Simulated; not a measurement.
# Run report: RuS, single-point calculation (part 1 of 3)

- system: RuS (P4/nmm, 4 atoms in the cell)
- method: DFT PBE+U, spin-orbit coupling, plane waves, PAW, Ueff = 6 eV on Ru atom 1 d; Ueff = 6 eV on Ru atom 2 d

The structure was built on a prototype by a generator; it need not be a known phase. It belongs to a series of runs on one base structure; here: random orbitals: harmonics, high filling. Figures and captions count atoms from 1; the log counts them from 0 in places.

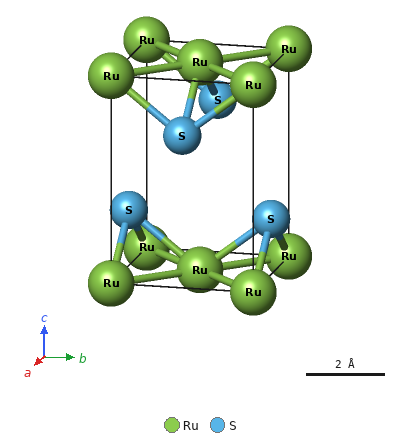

*The structure as given in the input (ball-and-stick view of the cell of the calculation, seen slightly off an axis). An atom can appear more than once, as a periodic image.*

Near neighbours in the periodic cell (some may lie outside the picture): Ru has 4 Ru at 2.67 Å and 4 S at 2.39 Å; S has 4 Ru at 2.39 Å.

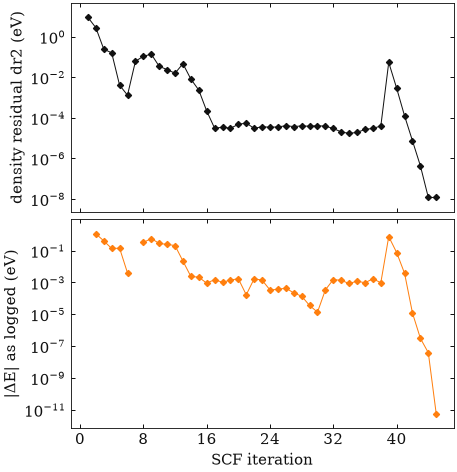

*Convergence of the self-consistent field: density residual dr2 and size of the energy change against the SCF iteration.*

The residual lingers near 3 × 10⁻⁵ from about step 17 to 38 before it falls again.

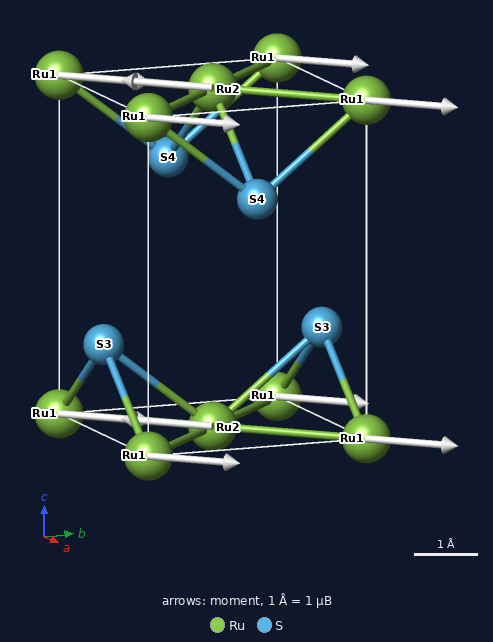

*Magnetic moments of the sites as white arrows (ball-and-stick view of the cell of the calculation, seen slightly off an axis; atoms are numbered from 1 in the order of the input); small moments hardly show.*

Site moments: Ru1, Ru2 (1.60 μB). They are counted near the atoms and needn't add up to the moment of the cell.

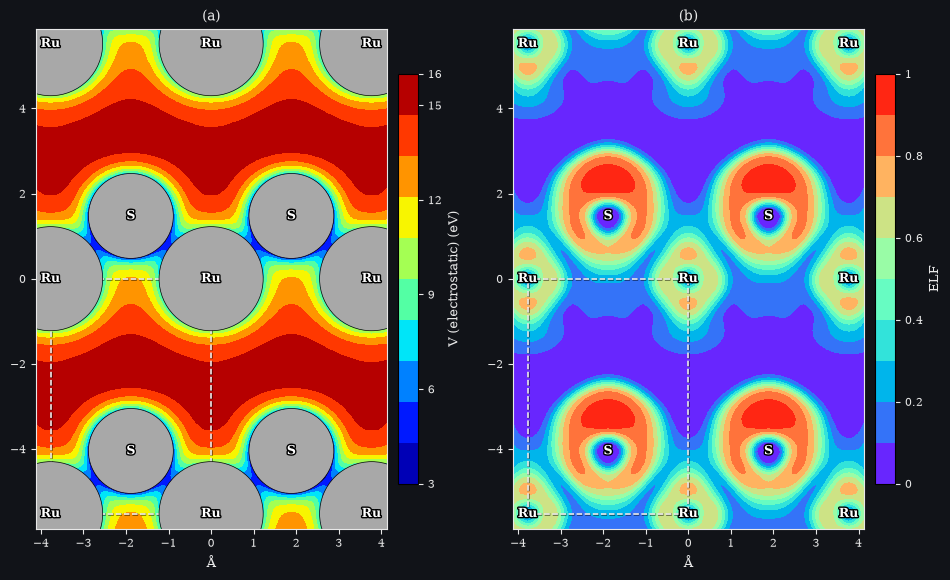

*(a) electrostatic potential (local pseudopotential plus Hartree) felt by an electron; (b) ELF on the (010) plane of the calculation cell. Grey discs, where drawn, cover atomic cores.*

Atoms in the plane: Ru and S. Ru–S (2.39 Å): the ELF is about 0.35 at the midpoint. The strong features right at Ru lie inside the PAW spheres (semicore, d or f shells) and say nothing about bonding. Outside the cores the potential energy rises away from the atoms and is highest about 2.0 Å from the nearest atoms; outside the discs it spans about 12 eV, and its zero is arbitrary. In a PAW calculation such maps are meaningful between the atoms, not at the nuclei.

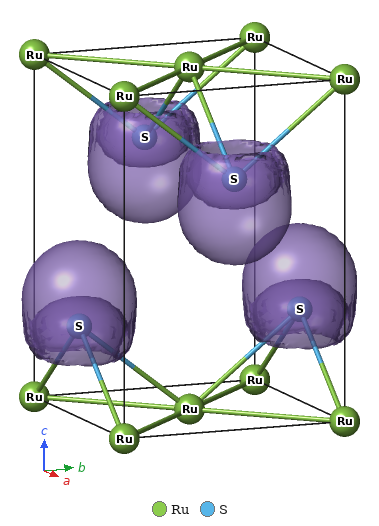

*Isosurface of the electron localisation function at 0.8 (purple), seen at an oblique angle. Core shells and regions of very low density are left out. Sticks mark near contacts. The outline is the calculation cell.*

Values along the shortest contacts: Ru–S (2.39 Å): the ELF is about 0.35 at the midpoint. Ru–Ru (2.67 Å): the ELF is about 0.25 at the midpoint.

These pictures come from the run below.

### Input
```yaml
crystal:
  lattice:
    - [3.77183268, 0.0, 0.0]
    - [0.0, 3.77183268, 0.0]
    - [0.0, 0.0, 5.52268339]
  atoms:
    - { symbol: Ru, position: [0.0, 0.0, 0.0], spin: 4.0, spin_axis: [0.707107, 0.707107, 0.0] }
    - { symbol: Ru, position: [0.5, 0.5, 0.0], spin: 4.0, spin_axis: [-0.707107, -0.707107, 0.0] }
    - { symbol: S, position: [0.5, 0.0, 0.267] }
    - { symbol: S, position: [0.0, 0.5, 0.733] }
basis:
  ecutwfc: 420
  ecutrho_ratio: 4
kpoints:
  mp_grid: { grid: [5, 5, 4] }
hamiltonian:
  xc: pbe
  hubbard:
    sites:
      - { site: 0, l: d, u_eff: 6.0, starting_ns: [{ occupation_matrix: s0 }] }
      - { site: 1, l: d, u_eff: 6.0, starting_ns: [{ occupation_matrix: s1 }] }
    occupation_matrices:
      s0:
        spinor_matrix:
          - [[0.495, 0.0], [0.0, 0.0], [0.0, 0.0], [0.0, 0.0], [0.0, 0.0], [0.33588, -0.33588], [0.0, 0.0], [0.0, 0.0], [0.0, 0.0], [0.0, 0.0]]
          - [[0.0, 0.0], [0.495, 0.0], [0.0, 0.0], [0.0, 0.0], [0.0, 0.0], [0.0, 0.0], [0.33588, -0.33588], [0.0, 0.0], [0.0, 0.0], [0.0, 0.0]]
          - [[0.0, 0.0], [0.0, 0.0], [0.495, 0.0], [0.0, 0.0], [0.0, 0.0], [0.0, 0.0], [0.0, 0.0], [0.33588, -0.33588], [0.0, 0.0], [0.0, 0.0]]
          - [[0.0, 0.0], [0.0, 0.0], [0.0, 0.0], [0.495, 0.0], [0.0, 0.0], [0.0, 0.0], [0.0, 0.0], [0.0, 0.0], [0.33588, -0.33588], [0.0, 0.0]]
          - [[0.0, 0.0], [0.0, 0.0], [0.0, 0.0], [0.0, 0.0], [0.97, 0.0], [0.0, 0.0], [0.0, 0.0], [0.0, 0.0], [0.0, 0.0], [0.0, 0.0]]
          - [[0.33588, 0.33588], [0.0, 0.0], [0.0, 0.0], [0.0, 0.0], [0.0, 0.0], [0.495, 0.0], [0.0, 0.0], [0.0, 0.0], [0.0, 0.0], [0.0, 0.0]]
          - [[0.0, 0.0], [0.33588, 0.33588], [0.0, 0.0], [0.0, 0.0], [0.0, 0.0], [0.0, 0.0], [0.495, 0.0], [0.0, 0.0], [0.0, 0.0], [0.0, 0.0]]
          - [[0.0, 0.0], [0.0, 0.0], [0.33588, 0.33588], [0.0, 0.0], [0.0, 0.0], [0.0, 0.0], [0.0, 0.0], [0.495, 0.0], [0.0, 0.0], [0.0, 0.0]]
          - [[0.0, 0.0], [0.0, 0.0], [0.0, 0.0], [0.33588, 0.33588], [0.0, 0.0], [0.0, 0.0], [0.0, 0.0], [0.0, 0.0], [0.495, 0.0], [0.0, 0.0]]
          - [[0.0, 0.0], [0.0, 0.0], [0.0, 0.0], [0.0, 0.0], [0.0, 0.0], [0.0, 0.0], [0.0, 0.0], [0.0, 0.0], [0.0, 0.0], [0.97, 0.0]]
      s1:
        spinor_matrix:
          - [[0.495, 0.0], [0.0, 0.0], [0.0, 0.0], [0.0, 0.0], [0.0, 0.0], [-0.33588, 0.33588], [0.0, 0.0], [0.0, 0.0], [0.0, 0.0], [0.0, 0.0]]
          - [[0.0, 0.0], [0.495, 0.0], [0.0, 0.0], [0.0, 0.0], [0.0, 0.0], [0.0, 0.0], [-0.33588, 0.33588], [0.0, 0.0], [0.0, 0.0], [0.0, 0.0]]
          - [[0.0, 0.0], [0.0, 0.0], [0.495, 0.0], [0.0, 0.0], [0.0, 0.0], [0.0, 0.0], [0.0, 0.0], [-0.33588, 0.33588], [0.0, 0.0], [0.0, 0.0]]
          - [[0.0, 0.0], [0.0, 0.0], [0.0, 0.0], [0.495, 0.0], [0.0, 0.0], [0.0, 0.0], [0.0, 0.0], [0.0, 0.0], [-0.33588, 0.33588], [0.0, 0.0]]
          - [[0.0, 0.0], [0.0, 0.0], [0.0, 0.0], [0.0, 0.0], [0.97, 0.0], [0.0, 0.0], [0.0, 0.0], [0.0, 0.0], [0.0, 0.0], [0.0, 0.0]]
          - [[-0.33588, -0.33588], [0.0, 0.0], [0.0, 0.0], [0.0, 0.0], [0.0, 0.0], [0.495, 0.0], [0.0, 0.0], [0.0, 0.0], [0.0, 0.0], [0.0, 0.0]]
          - [[0.0, 0.0], [-0.33588, -0.33588], [0.0, 0.0], [0.0, 0.0], [0.0, 0.0], [0.0, 0.0], [0.495, 0.0], [0.0, 0.0], [0.0, 0.0], [0.0, 0.0]]
          - [[0.0, 0.0], [0.0, 0.0], [-0.33588, -0.33588], [0.0, 0.0], [0.0, 0.0], [0.0, 0.0], [0.0, 0.0], [0.495, 0.0], [0.0, 0.0], [0.0, 0.0]]
          - [[0.0, 0.0], [0.0, 0.0], [0.0, 0.0], [-0.33588, -0.33588], [0.0, 0.0], [0.0, 0.0], [0.0, 0.0], [0.0, 0.0], [0.495, 0.0], [0.0, 0.0]]
          - [[0.0, 0.0], [0.0, 0.0], [0.0, 0.0], [0.0, 0.0], [0.0, 0.0], [0.0, 0.0], [0.0, 0.0], [0.0, 0.0], [0.0, 0.0], [0.97, 0.0]]
    ns_hold: { iters: 5 }
scf:
  occupations: { method: gaussian, width: 0.05 }
  lower_state_search: "off"
  max_iter: 150
output:
  forces: true
  stress: true
  eigenvalues: true
  populations: true
  hubbard: { sites: [{ site: 0, l: d }, { site: 1, l: d }] }
  write_density: true
  write_potential: true
  elf: true
  volumetric_format: npy
magnetization:
  noncollinear: true
  spin_orbit: true
```

Launched with:
```bash
dft run input.yaml --threads 4 --pin off --max-ram 6144MiB --backend cpu --events-out ev --progress --plain --runs-dir out
```

### Output
```
Warning: output.stress: scf.convergence.dr2_threshold = 1e-7 eV (the SCF's general default) is looser than the 4e-10 eV advised for a printed stress (1e-10 eV for each atom of the cell: 4). What an SCF threshold leaves in a stress goes as its square root, and in the free energy as the threshold itself, and one threshold admits the most on a small cell: of the crystals measured, under no hybrid functional and no lock of the moments, on runs that ended without the residual-converged pass, on stresses that held no estimate of that error, the worst erred by over 100 MPa in a component at 1e-7 eV an atom and by under 5 at 1e-10. Set scf.convergence.dr2_threshold to 4e-10 eV or tighter. The threshold is an SCF's pass mark: one that does not reach it within its budget of iterations ends unconverged, or closes short of it on a stop that the run arms, and scf.convergence.dr2_threshold's page says what that costs each kind of run
Ru: projections on atomic orbitals take those of the free atom [Ar 3d10] 4s2 4p6 4d7 5s1, of charge +0.00 (hamiltonian.pseudopotentials.projection_atoms); the dataset's partial waves leave at most 7.7e-8 of an orbital's norm unspanned inside its sphere
S: projections on atomic orbitals take those of the free atom [Ne] 3s2 3p4, of charge +0.00 (hamiltonian.pseudopotentials.projection_atoms); the dataset's partial waves leave at most 1.5e-11 of an orbital's norm unspanned inside its sphere
Engine: dft, aarch64-unknown-linux-gnu
Pseudopotentials: kind: paw_fr
Pseudopotential: Ru, paw_fr, valence charge 16, recommended cutoff 420 eV (normal), Ru.paw#standard-fr
Pseudopotential: S, paw_fr, valence charge 6, recommended cutoff 420 eV (normal), S.paw#standard-fr
Functional definition: PBE
  parameter kappa = 0.804
  parameter beta = 0.06672455060314922
  exchange = pbe_x(kappa = kappa, mu = beta*pi^2/3)
  correlation = pbe_c(beta = beta)
Crystal: 4 atoms, lattice volume = 78.570 Å³
Basis set: ecut = 420 eV, 1507 PW (Γ), exchange–correlation on 54×54×80 points (8 copies of the dense FFT grid, shifted against one another)
Bands: 54, of which v1, the nominal top of the filled ones, is band 44 counted from 1 (43 counted from 0)
Symmetry: 4 space group operations + 4 with time reversal
Magnetic group: BNS 67.503 (UNI 601), of the structure as read, at distance tolerance 4.3e-5 Å
k-points: 45 of 100
Projection manifold: j_resolved (fully-relativistic pseudo-atomic orbitals)
Non-local potential: Ru, projectors of the file, l = 0: 3, l = 1: 4, l = 2: 4, l = 3: 2
Non-local potential: S, projectors of the file, l = 0: 2, l = 1: 4, l = 2: 4
PAW form: soft (Blöchl's): semilocal exchange-correlation on the pseudo side does not see the compensation charge
PAW one-centre angular grid: Ru, 590 points (default); XC on 64 Gauss nodes
PAW one-centre angular grid: S, 110 points (default); XC on 64 Gauss nodes
Initial density: superposition of atomic densities (chi_scale 0.1, normalization cell)
Starting moments: Σ|m| = 8 μB on 2 of 4 sites
Initial wavefunctions: pseudopotential atomic-orbital guess
Functional: x = pbe(κ = 0.804, μ = 0.2195149727645171), c = pbe(β = 0.06672455060314922)
```

Time and hardware: the run behind this (4 atoms in its input) took 4.8 min (wall time) on 4 threads of Arm Neoverse N1, with a peak memory of 1.5 GiB. The host was shared with other jobs. The program was a development build.
